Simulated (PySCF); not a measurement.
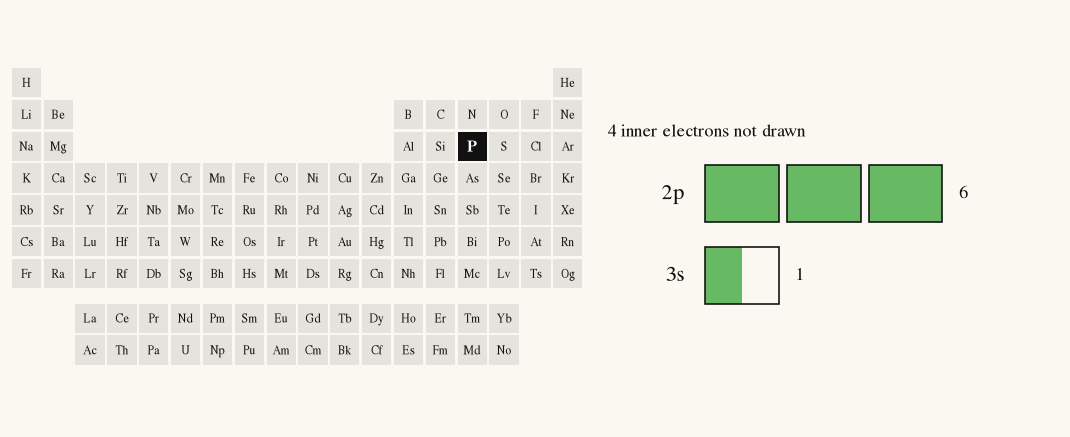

**Figure 1.** Left, the place of phosphorus in the periodic table; right, the outer shells of the nominal configuration: a box for each of the 2l + 1 orbitals, shaded by the share of the shell that is filled, with the electron count at the right.

P⁴⁺: atomic calculation

System: P⁴⁺, configuration 1s2 2s2 2p6 3s1, multiplicity 2.
Method: unrestricted HF, even-tempered 20s12p5d5f, spin-free X2C-1e, Gaussian nucleus (PySCF).

## Input file
```python
from pyscf import gto, scf, dft, mp, cc
mol = gto.M(atom="P 0 0 0", charge=4, spin=1, symmetry="D2h",
            basis=gto.etbs([(0, 20, 0.09, 2.5), (1, 12, 0.12, 2.5), (2, 5, 0.68, 2.7), (3, 5, 1, 2.7)]),
            nucmod="G")
mf = scf.UHF(mol).sfx2c1e()
mf.irrep_nelec = {'Ag': (3, 2), 'B1u': (1, 1), 'B2u': (1, 1), 'B3u': (1, 1)}
mf.kernel()
```

The script is an equivalent of what the driver set up; the driver started from orbitals of its own, so the log can be shorter than this script's would be, and it computed the properties (radii, ⟨L²⟩, response) afterwards. It held the occupations shell by shell, which the script's counts by irreducible representation don't always enforce.

Hardware: 1 CPU thread, shared host.

## Output (extracts)
```
damping factor = 0
level_shift factor = 0
DIIS = <class 'pyscf.scf.diis.CDIIS'>
diis_start_cycle = 1
diis_space = 10
diis_damp = 0
SCF conv_tol = 1e-09
SCF conv_tol_grad = None
number electrons alpha = 6  beta = 5
cycle= 1 E= -337.551063693062  delta_E= -6.79e-11  |g|= 2.45e-06  |ddm|= 2.72e-05
converged SCF energy = -337.551063693062  <S^2> = 0.75003063  2S+1 = 2.0000306
```

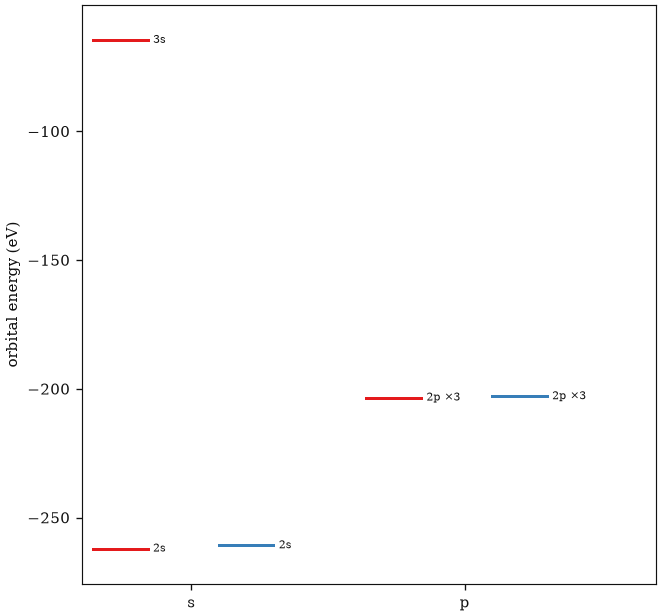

**Figure 2.** Orbital energies of the mean field, from the top down to −262.1 eV, by angular momentum, α spin at the left of each column and β at the right; ×n counts the orbitals under one label. The highest filled orbital is 3s α at −64.6 eV, the lowest empty one s β at −49.6 eV.

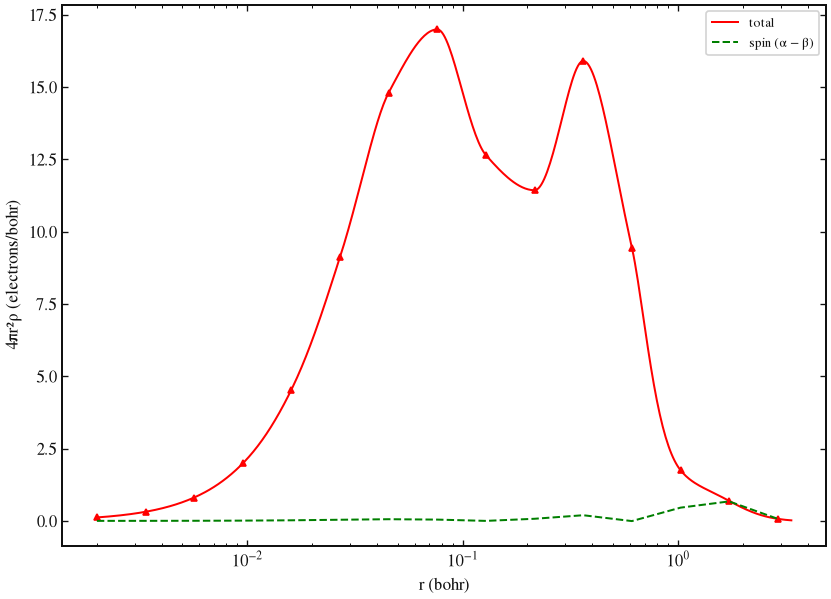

**Figure 3.** Spherically averaged radial density 4πr²ρ of the mean field and its spin part; markers are the stored points, which are sparse, and the line is a monotone interpolation between them. The largest stored value is 17.0 electrons/bohr at r = 0.076 bohr. Root-mean-square radii of the shells: 1s 0.120, 2p 0.536, 2s 0.558, 3s 1.72 bohr.

## Key numbers

- outcome: converged
- total energy: −337.551064 hartree
- ⟨S²⟩: 0.750
- static polarisability: 4.63 bohr³
- C₆ of the like pair: 6.84 hartree bohr⁶
- SCF iterations: 1
- CPU time: 11 s (integrals apart)
